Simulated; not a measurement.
# C monolayer under uniaxial strain along the armchair direction, normal to a, with the width clamped

Wanted: the shifts of the zone-centre modes of C monolayer with strain.

Program: an electronic-structure code. Level of theory: DFT PBEsol, scalar-relativistic, plane waves, PAW; PAW set soft_1. Results are calculated unless marked as measured.

### 1. Starting point

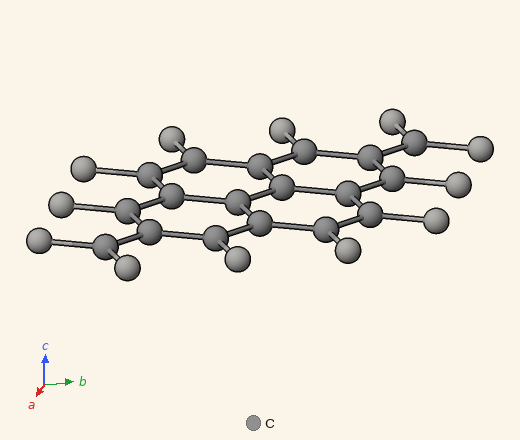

Start, viewed slightly off an axis; carbon grey. 3×3×1 cells are drawn. Some periodic images of atoms are drawn too.

The cell holds 2 atoms: 2 C. Cell: a = 2.460 Å, b = 2.460 Å, c = 23.800 Å, α = 90.0°, β = 90.0°, γ = 120.0°. Vacuum lies along c. The height across the vacuum is the one that the program set for its solve, not the one typed.

### 2. Relaxation

Harmonic phonons are second derivatives at a point where the forces vanish, and they are wanted at zero stress, so atoms and cell are relaxed first. The program lengthens the typed cell of 20.0 Å along the normal to 23.8 Å, as its cut-off of the electrostatics needs, and moves no atom.

Contents of input.yaml:

```yaml
crystal:
  lattice:
    - [2.46, 0.0, 0.0]
    - [-1.23, 2.13042, 0.0]
    - [0.0, 0.0, 20.0]
  atoms:
    - { symbol: C, position: [0.333333, 0.666667, 0.5] }
    - { symbol: C, position: [0.666667, 0.333333, 0.5] }
  periodic: [true, true, false]
kpoints:
  mp_grid: { grid: [21, 21, 1] }
hamiltonian:
  xc: pbesol
  pseudopotentials: { kind: paw, paw: { folder: soft_1 }, xc_functional: pbe }
scf:
  occupations: { method: gaussian, width: 0.1 }
output:
  forces: true
  stress: true
  eigenvalues: true
  write_density: true
  write_potential: true
  elf: true
  volumetric_format: npy
relax:
  adjacent_minimum: "off"
  f_tol: 0.005
  max_steps: 80
  cell: { stress_2d_tol: 0.02 }
```

Launch:

```console
dft run input.yaml --threads 4 --pin off --max-ram 16384MiB --backend cpu --events-out ev --progress --plain --runs-dir out
```

Numbers of over 12 decimals in the logs are rounded to 6 here.

Output:

```text
Warning: crystal.periodic: the lattice vector that does not repeat stood 0.000° off the slab's normal, 20.000 Å along it as the deck builds it. The run solves the slab on a vector along the normal, 23.800 Å long, with every atom where it was (on the deck's vector they left 20.00 Å outside them, and the widest stretch free of ions among them is 0.00 Å). A fractional position that the run reports is one of the run's ce [...]
Warning: the atoms were moved onto the symmetric positions of the space group found under crystal.symmetry.tolerance 1.0e-5 (fractional; no operation is sought that the atoms, as they stand in a round, miss by more than twice it, and no atom is moved by as much as it), and the run uses the moved positions. Before a round's move an operation carried an atom to 2.46e-6 Å from where it should land, the largest such dist [...]
crystal.periodic: the lattice vector that does not repeat stood 0.000° off the slab's normal, 20.000 Å along it as the deck builds it. The run solves the slab on a vector along the normal, 23.800 Å long, with every atom where it was (on the deck's vector they left 20.00 Å outside them, and the widest stretch free of ions among them is 0.00 Å). A fractional position that the run reports is one of the run's cell, which [...]
Engine: dft, aarch64-unknown-linux-gnu
Pseudopotentials: kind: paw
Pseudopotential: C, paw, valence charge 4, recommended cutoff 420 eV (normal), soft_1/C.paw
Functional definition: PBEsol
  exchange = pbesol_x
  correlation = pbesol_c
Crystal: 2 atoms, lattice volume = 124.732 Å³
Basis set: ecut = 420 eV, 2353 PW (Γ), exchange–correlation on 36×36×320 points (8 copies of the dense FFT grid, shifted against one another)
Bands: 8, of which v1, the nominal top of the filled ones, is band 4 counted from 1 (3 counted from 0)
Symmetry: 24 space group operations
Space group: P6/mmm (ITA 191), of the structure as read, at distance tolerance 5.0e-5 Å
k-points: 48 of 441
Non-local potential: C, projectors of the file, l = 0: 2, l = 1: 2, l = 2: 1
PAW form: soft (Blöchl's): semilocal exchange-correlation on the pseudo side does not see the compensation charge
PAW frozen core: C, regenerated for the run's functional, and the local potential with it (the file was generated under x = pbe(κ = 0.804, μ = 0.219515), c = pbe(β = 0.066725))
PAW one-centre angular grid: C, 110 points (default); XC on 64 Gauss nodes
Initial density: superposition of atomic densities (neutral atoms: chi_scale 0, normalization atom)
Initial wavefunctions: pseudopotential atomic-orbital guess
Functional: x = pbesol(κ = 0.804, μ = 0.123457), c = pbesol(β = 0.046)
SCF iter   1: F=—  HF=-494.531174 eV  |F-HF|=—  |Δ(HF+E_count)|=         —  Δρ=4.79e-2  dr2=2.59e0  ethr=3.10e-3  ⟨swp⟩=8.8  Hψ=4137  notcnv=0
preconditioner: auto → LDOS  [metal: Δε(μ)=0.000 eV  Ē_g=18.642 eV  σ=0.100 eV  W_gap=0.00  n_scr=12 (ndim 8)  ℏωp=9.4 eV  f_vac=0.800  D(μ)=0.10/eV (n_scr^D=2)  β→1.0]
SCF iter   2: F=—  HF=-493.557545 eV  |F-HF|=—  |Δ(HF+E_count)|=   9.74e-1  Δρ=1.70e-2  dr2=3.91e-1  ethr=3.10e-3  ⟨swp⟩=4.2  Hψ=1583  notcnv=0
SCF iter   3: F=—  HF=-493.378487 eV  |F-HF|=—  |Δ(HF+E_count)|=   1.79e-1  Δρ=9.10e-4  dr2=1.00e-3  ethr=3.10e-3  ⟨swp⟩=3.4  Hψ=1275  notcnv=0
SCF iter   4: F=—  HF=-493.377543 eV  |F-HF|=—  |Δ(HF+E_count)|=   9.45e-4  Δρ=7.60e-5  dr2=3.48e-6  ethr=1.25e-5  ⟨swp⟩=3.5  Hψ=993  notcnv=0
SCF iter   5: F=—  HF=-493.377554 eV  |F-HF|=—  |Δ(HF+E_count)|=   1.15e-5  Δρ=9.98e-6  dr2=1.15e-7  ethr=1.25e-9  ⟨swp⟩=20.8  Hψ=5294  notcnv=0
iter 6 did not close the SCF: its close was put off until two iterations running show no level that it waits for move by more than its bar (scf_convergence_deferred on its scf_iter line)
SCF iter   6: F=-493.377554 eV  HF=-493.377554 eV  |F-HF|=2.17e-9  |Δ(HF+E_count)|=   3.02e-7  Δρ=6.14e-7  dr2=2.65e-10  ethr=1.25e-9  ⟨swp⟩=14.3  Hψ=3369  notcnv=0
SCF iter   7: F=-493.377554 eV  HF=-493.377554 eV  |F-HF|=2.15e-11  |Δ(HF+E_count)|=   2.20e-9  Δρ=9.11e-8  dr2=1.58e-11  ethr=3.31e-12  ⟨swp⟩=7.2  Hψ=2398  notcnv=0
SCF 1 converged in 7 iterations: F = -493.377554 eV  dr2 = 1.58e-11
  greatest PAW one-centre occupation: 0.672 electrons in one spin orbital (limit 2), on the C atom at site 1 (counted from 0), in its partial waves of l = 0
relax step   1: F+E_penalty+E_count = -493.37755435 eV  Δ(F+E_penalty+E_count) = +0.000e0 eV  max|allowed force component| = 5.736e-16 eV/Å  Δτ_max = 0.0000 Å  P = -0.231 N/m  Ω = 124.732 Å³  fix = [c, alpha, beta]  reactions: c -0.000 N/m  (7 SCF iters, dr2 threshold 1.00e-7 eV, accepted)
Crystal: 2 atoms, lattice volume = 124.647 Å³
Initial density: handed on by an earlier stage of this run
Initial wavefunctions: those handed on with the density
iter 1 solved again at ethr=1.19e-7 eV; its pass at ethr=3.10e-3 eV (dr2=9.55e-6 eV) is discarded
SCF iter   1: F=—  HF=-493.377614 eV  |F-HF|=—  |Δ(HF+E_count)|=         —  Δρ=8.27e-5  dr2=9.59e-6  ethr=1.19e-7  ⟨swp⟩=2.5  Hψ=2788  notcnv=0
preconditioner: auto → LDOS  [metal: Δε(μ)=0.000 eV  Ē_g=16.321 eV  σ=0.100 eV  W_gap=0.00  n_scr=12 (ndim 8)  ℏωp=9.4 eV  f_vac=0.822  D(μ)=0.10/eV (n_scr^D=2)  β→1.0]
SCF iter   2: F=—  HF=-493.377615 eV  |F-HF|=—  |Δ(HF+E_count)|=   1.49e-6  Δρ=3.41e-5  dr2=1.59e-6  ethr=1.19e-7  ⟨swp⟩=2.3  Hψ=595  notcnv=0
iter 3 did not close the SCF: its close was put off until two iterations running show no level that it waits for move by more than its bar (scf_convergence_deferred on its scf_iter line)
SCF iter   3: F=-493.377615 eV  HF=-493.377615 eV  |F-HF|=1.34e-8  |Δ(HF+E_count)|=   5.11e-7  Δρ=1.24e-6  dr2=1.56e-9  ethr=1.67e-9  ⟨swp⟩=13.8  Hψ=4135  notcnv=0
iter 4 did not close the SCF: its close was put off until two iterations running show no level that it waits for move by more than its bar (scf_convergence_deferred on its scf_iter line)
SCF iter   4: F=-493.377615 eV  HF=-493.377615 eV  |F-HF|=5.14e-11  |Δ(HF+E_count)|=   1.37e-8  Δρ=6.82e-8  dr2=1.92e-12  ethr=1.95e-11  ⟨swp⟩=8.4  Hψ=2750  notcnv=0
SCF iter   5: F=-493.377615 eV  HF=-493.377615 eV  |F-HF|=1.36e-12  |Δ(HF+E_count)|=  4.84e-11  Δρ=3.19e-9  dr2=1.34e-14  ethr=1.00e-12  ⟨swp⟩=6.0  Hψ=2013  notcnv=0
SCF 2 converged in 5 iterations: F = -493.377615 eV  dr2 = 1.34e-14
  greatest PAW one-centre occupation: 0.673 electrons in one spin orbital (limit 2), on the C atom at site 1 (counted from 0), in its partial waves of l = 0
relax step   2: F+E_penalty+E_count = -493.37761464 eV  Δ(F+E_penalty+E_count) = -6.030e-5 eV  max|allowed force component| = 2.961e-16 eV/Å  Δτ_max = 0.0000 Å  P = -0.086 N/m  Ω = 124.647 Å³  energy of the carried Pulay correction = +2.486e-5 eV  fix = [c, alpha, beta]  reactions: c -0.000 N/m  (5 SCF iters, dr2 threshold 1.34e-7 eV, accepted)
Crystal: 2 atoms, lattice volume = 124.596 Å³
iter 1 solved again at ethr=4.23e-8 eV; its pass at ethr=3.10e-3 eV (dr2=3.38e-6 eV) is discarded
SCF iter   1: F=—  HF=-493.377631 eV  |F-HF|=—  |Δ(HF+E_count)|=         —  Δρ=4.93e-5  dr2=3.41e-6  ethr=4.23e-8  ⟨swp⟩=2.5  Hψ=2804  notcnv=0
preconditioner: auto → LDOS  [metal: Δε(μ)=0.000 eV  Ē_g=16.322 eV  σ=0.100 eV  W_gap=0.00  n_scr=12 (ndim 8)  ℏωp=9.4 eV  f_vac=0.822  D(μ)=0.10/eV (n_scr^D=2)  β→1.0]
SCF iter   2: F=—  HF=-493.377635 eV  |F-HF|=—  |Δ(HF+E_count)|=   3.90e-6  Δρ=2.03e-5  dr2=5.65e-7  ethr=4.23e-8  ⟨swp⟩=2.3  Hψ=592  notcnv=0
iter 3 did not close the SCF: its close was put off until two iterations running show no level that it waits for move by more than its bar (scf_convergence_deferred on its scf_iter line)
SCF iter   3: F=-493.377635 eV  HF=-493.377635 eV  |F-HF|=6.98e-9  |Δ(HF+E_count)|=   1.48e-7  Δρ=7.45e-7  dr2=5.56e-10  ethr=2.33e-10  ⟨swp⟩=12.5  Hψ=3904  notcnv=0
iter 4 did not close the SCF: its close was put off until two iterations running show no level that it waits for move by more than its bar (scf_convergence_deferred on its scf_iter line)
SCF iter   4: F=-493.377635 eV  HF=-493.377635 eV  |F-HF|=2.38e-11  |Δ(HF+E_count)|=   7.08e-9  Δρ=4.05e-8  dr2=7.14e-13  ethr=6.95e-12  ⟨swp⟩=7.9  Hψ=2740  notcnv=0
iter 5 did not close the SCF: its close was put off until two iterations running show no level that it waits for move by more than its bar (scf_convergence_deferred on its scf_iter line)
SCF iter   5: F=-493.377635 eV  HF=-493.377635 eV  |F-HF|=1.36e-12  |Δ(HF+E_count)|=  2.29e-11  Δρ=2.00e-9  dr2=5.41e-15  ethr=1.00e-12  ⟨swp⟩=5.9  Hψ=1985  notcnv=0
SCF iter   6: F=-493.377635 eV  HF=-493.377635 eV  |F-HF|=1.02e-12  |Δ(HF+E_count)|=    0.00e0  Δρ=1.95e-10  dr2=4.36e-17  ethr=1.00e-12  ⟨swp⟩=4.0  Hψ=1490  notcnv=0
SCF 3 converged in 6 iterations: F = -493.377635 eV  dr2 = 4.36e-17
relax step   3: F+E_penalty+E_count = -493.37763514 eV  Δ(F+E_penalty+E_count) = -2.050e-5 eV  max|allowed force component| = 5.366e-16 eV/Å  Δτ_max = 0.0000 Å  P = +0.000 N/m  Ω = 124.596 Å³  energy of the carried Pulay correction = +3.964e-5 eV  fix = [c, alpha, beta]  reactions: c +0.000 N/m  (6 SCF iters, accepted)
Initial wavefunctions: pseudopotential atomic-orbital guess (no wavefunctions were taken with the density)
iter 1 solved again at ethr=2.71e-7 eV; its pass at ethr=3.10e-3 eV (dr2=2.17e-5 eV) is discarded
SCF iter   1: F=—  HF=-493.377583 eV  |F-HF|=—  |Δ(HF+E_count)|=         —  Δρ=2.12e-6  dr2=6.45e-10  ethr=2.71e-7  ⟨swp⟩=5.2  Hψ=5309  notcnv=0
eigensolver tolerance schedule: the retry pair's looser diagonalisation over-reported the residual by 33673.56 of it (diagonalisation noise at an unbounded share of the residual, at the tolerance the schedule requests for it); recorded, not acted on — ethr = c·dr2/N_el stays at c = 1.0e-1
preconditioner: auto → LDOS  [metal: Δε(μ)=0.000 eV  Ē_g=16.319 eV  σ=0.100 eV  W_gap=0.00  n_scr=12 (ndim 8)  ℏωp=9.4 eV  f_vac=0.822  D(μ)=0.10/eV (n_scr^D=2)  β→1.0]
SCF iter   2: F=—  HF=-493.377587 eV  |F-HF|=—  |Δ(HF+E_count)|=   4.18e-6  Δρ=2.68e-7  dr2=2.88e-11  ethr=8.06e-12  ⟨swp⟩=5.0  Hψ=1025  notcnv=0
SCF iter   3: F=-493.377587 eV  HF=-493.377587 eV  |F-HF|=1.48e-11  |Δ(HF+E_count)|=  4.49e-12  Δρ=3.39e-8  dr2=1.04e-12  ethr=1.00e-12  ⟨swp⟩=13.5  Hψ=3033  notcnv=0
SCF 4 converged in 3 iterations: F = -493.377587 eV  dr2 = 1.04e-12
relax step   4: F+E_penalty+E_count = -493.37758700 eV  Δ(F+E_penalty+E_count) = +4.814e-5 eV  max|allowed force component| = 4.996e-16 eV/Å  Δτ_max = 0.0000 Å  P = -0.001 N/m  Ω = 124.596 Å³  fix = [c, alpha, beta]  reactions: c -0.000 N/m  stress off target by 1.39e-3 N/m on what of the cell is left free  SCF on the basis re-selected at this cell (its energy is not comparable with the rows above)  (3 SCF iters)
basis re-selected at this cell: Δ(F+E_penalty+E_count) = +4.814e-5 eV, ΔP = -0.002 N/m vs the last step (what re-selecting the basis moved, of the pressure what is left beyond the Pulay correction that the steps carried, after the strain that the cell walked since its last selection, with what the two solves' SCF thresholds leave and, on support functions, any second-order correction that the steps lacked; it is no m [...]
WARN: The output density's exchange-correlation potential varies sharply where the density is thin. Do not read a vacuum level from v_tot or v_xc, or from such a field of the output density. On a cell that repeats whose density bears no net charge and no dipole along the vacuum's axis use v_es (v_loc + v_h of the components); under efield.dipole_correction with no amplitude use v_es + v_field, which holds any externa [...]
SCF converged after 3 iterations
Free energy (F): -493.377587 eV
Harris-Foulkes:  -493.377587 eV  (|F-HF|=1.48e-11)
Internal energy: -493.377075 eV  (E = F + TS)
E sigma→0 (E₀):  -493.377331 eV
Entropy (-TS):   -0.000512 eV (-0.256 meV/atom)
Fermi energy:    -4.306091 eV
--- Per-component energies (eV) ---
  E_band       = -107.751596
  E_kinetic    = 176.929998
  E_local      = -6165.491457  (includes V_loc(G=0)·N_el)
  E_nonlocal   = 47.101535
  E_hartree    = 2982.360456
  E_xc         = -93.096548
  E_vxc        = -115.067861  (∫ρ·V_xc dr)
  E_paw        = -192.445649  (= ΣΔE_a)
  E_vpaw       = -15.944788  (= ΣTr[D̂ρ^β])
  E_aug_tail   = 0.000030  (compensation charges beyond the density's cutoff)
  E_ewald      = 2751.222359
  E_core_change = 0.042201  (= ΣΔE_core)
  E_smearing   = -0.000512  (= −TS)
  E_closure    = 0.000000  (closes the sum)
  Σ components = -493.377587   (vs F -493.377587, Δ=0.00e0)
--- Forces (eV/Å), atoms counted from 1 ---
  atom   1  C      0.00000000    -0.00000000    -0.00000000
  atom   2  C      0.00000000     0.00000000     0.00000000
  max |Σ_I F_I| component: 1.48e-16 eV/Å
--- 2D stress c σ (N/m, compression-positive) ---
       -0.001395      -0.000000       0.000000
       -0.000000      -0.001395       0.000000
        0.000000       0.000000       0.000000
  P = ½ c Tr σ = -0.0014 N/m
--- Band table (eV; the first three rows and the last of 48) ---
  k-point 0: bands = ["-23.8651", "-12.0185", "-7.3067", "-7.3067", "-0.9280 (-0.9283°)", "-0.1532 (-0.1727°)", "0.4939", "0.7694"]
  k-point 1: bands = ["-23.8112", "-11.9537", "-7.5276", "-7.4249", "-0.8550 (-0.8553°)", "-0.0789 (-0.0983°)", "0.5687", "0.8439"]
  k-point 2: bands = ["-23.6499", "-11.7598", "-8.1479", "-7.7482", "-0.6361 (-0.6364°)", "0.1438 (0.1248°)", "0.7930", "1.0674"]
  k-point 47: bands = ["-16.8730", "-16.8730", "-14.9821", "-4.3061", "-4.3061", "6.2139", "8.6802", "8.6802"]
  ° read free of the cell's end (the report's vacuum.weakly_bound_levels)
--- Relaxed structure (3 steps of the walk, 3 accepted, 1 SCFs on fresh bases) ---
  F+E_penalty+E_count = -493.37758700 eV   max|allowed force component| = 4.996e-16 eV/Å   (the final SCF, on the basis selected at the relaxed cell)
  cell:  # Å, volume = 124.5962 Å³
    - [2.458661, 0.0, 0.0]
    - [-1.229330, 2.129262, 0.0]
    - [0.0, 0.0, 23.8]
  atoms:
    - { symbol: C, position: [0.333333, 0.666667, 0.420168] }
    - { symbol: C, position: [0.666667, 0.333333, 0.420168] }
```

Run time: 5.5 s. Hardware: 4 threads of Arm Neoverse V1, shared host; peak memory 0.41 GiB.

Little changed from the start: no atom moved by 0.005 Å and no cell edge by 0.1 %.

Numbers from this step:

| Property | Result |
| --- | --- |
| gap on the k-mesh | 0 eV |
| area per atom | 2.618 Å² |

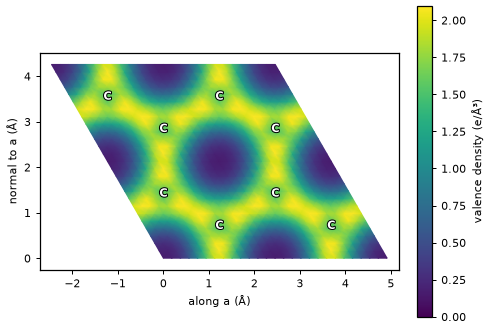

Valence density in the ab plane at fractional z = 0.420, with atoms of C within 0.2 Å of it. It is the smooth field of the valence electrons, not physical close to the nuclei.

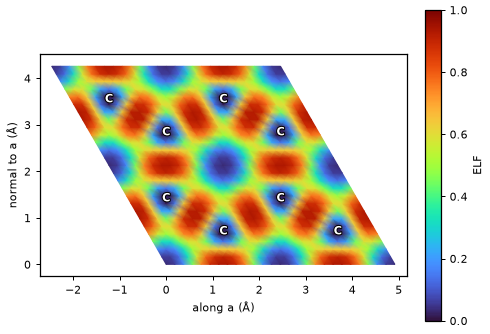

ELF in the ab plane at fractional z = 0.420, with atoms of C within 0.2 Å of it. It is the smooth field of the valence electrons, not physical close to the nuclei.

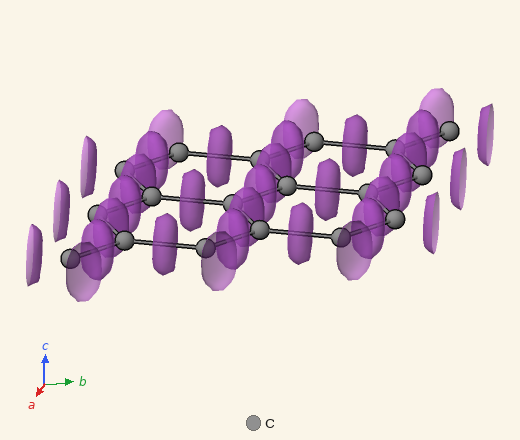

Surface of ELF = 0.85. 3×3×1 cells are drawn.

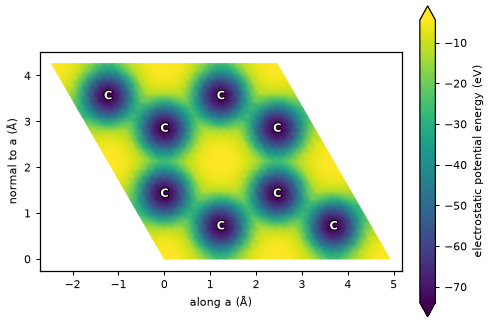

Electrostatic potential energy in the ab plane at fractional z = 0.420, with atoms of C within 0.2 Å of it. With pseudopotentials it is smooth inside the atoms' cores, unlike the true potential.

### 3. Tight relaxation

Phonons need small forces and stress, so the relaxation is finished with tight tolerances on 24×24×1 k points.

input.yaml, the sections that differ from step 2:

```yaml
crystal:
  lattice:
    - [2.4586605241, 0.0, 0.0]
    - [-1.229330262, 2.1292624731, 0.0]
    - [0.0, 0.0, 23.8]
  atoms:
    - { symbol: C, position: [0.3333333333, 0.6666666667, 0.4201680672] }
    - { symbol: C, position: [0.6666666667, 0.3333333333, 0.4201680672] }
  periodic: [true, true, false]
kpoints:
  mp_grid: { grid: [24, 24, 1] }
scf:
  occupations: { method: methfessel_paxton, width: 0.2 }
relax:
  adjacent_minimum: "off"
  f_tol: 0.001
  max_steps: 60
  cell: { stress_2d_tol: 0.002 }
# hamiltonian, output: as in step 2
```

Output:

```text
[...]
Crystal: 2 atoms, lattice volume = 124.596 Å³
Basis set: ecut = 420 eV, 2353 PW (Γ), exchange–correlation on 36×36×320 points (8 copies of the dense FFT grid, shifted against one another)
Bands: 8, of which v1, the nominal top of the filled ones, is band 4 counted from 1 (3 counted from 0)
Symmetry: 24 space group operations
[...]
k-points: 61 of 576
[...]
° read free of the cell's end (the report's vacuum.weakly_bound_levels)
--- Relaxed structure (2 steps of the walk, 2 accepted, 1 SCFs on fresh bases) ---
[...]
cell:  # Å, volume = 124.5950 Å³
    - [2.458649, -2.886742302851199e-11, 0.0]
    - [-1.229324, 2.129252, 0.0]
    - [0.0, 0.0, 23.8]
  atoms:
    - { symbol: C, position: [0.333333, 0.666667, 0.420168] }
    - { symbol: C, position: [0.666667, 0.333333, 0.420168] }
[key lines of the parts left out:]
SCF converged after 5 iterations
Free energy (F): -493.377946 eV
Fermi energy:    -4.306066 eV
P = ½ c Tr σ = -0.0012 N/m
```

Wall time 5.1 s (4 threads); peak memory 0.42 GiB; 18 s of CPU time.

Little changed from the start: no atom moved by 0.005 Å and no cell edge by 0.1 %.

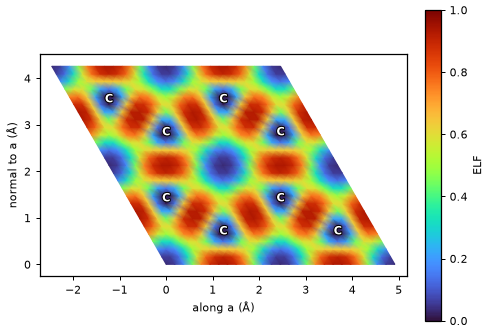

ELF in the ab plane at fractional z = 0.420, with atoms of C within 0.2 Å of it. It is the smooth field of the valence electrons, not physical close to the nuclei.

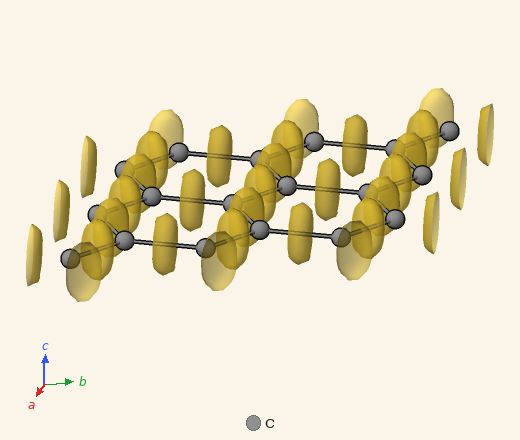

Surface of ELF = 0.85. 3×3×1 cells are drawn.

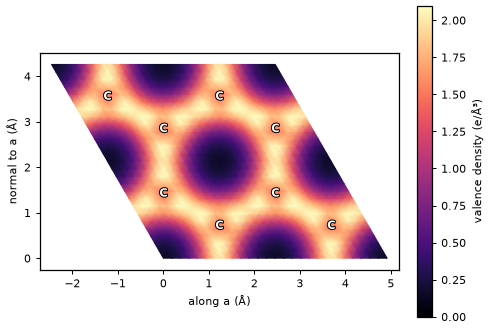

Valence density in the ab plane at fractional z = 0.420, with atoms of C within 0.2 Å of it. It is the smooth field of the valence electrons, not physical close to the nuclei.

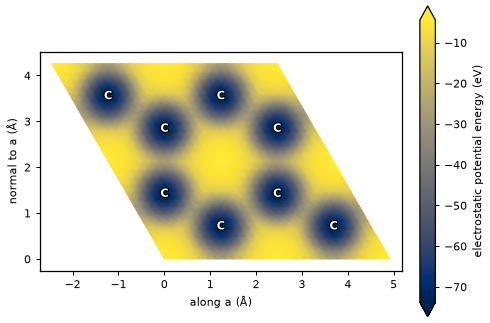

Electrostatic potential energy in the ab plane at fractional z = 0.420, with atoms of C within 0.2 Å of it. With pseudopotentials it is smooth inside the atoms' cores, unlike the true potential.

The forces vanish by symmetry, within the tolerances set.

(Part 1 of 2 ends here.)

[Logs are printed without paths, hosts, clocks, repeated set-up lines and the standing remarks that a program may print on its own settings, such as how far it seeks lower states.]

[Hosts, paths, dates, database ids (printed as entryN), source tags and the programs' standing remarks are cut or masked in the printed files.]
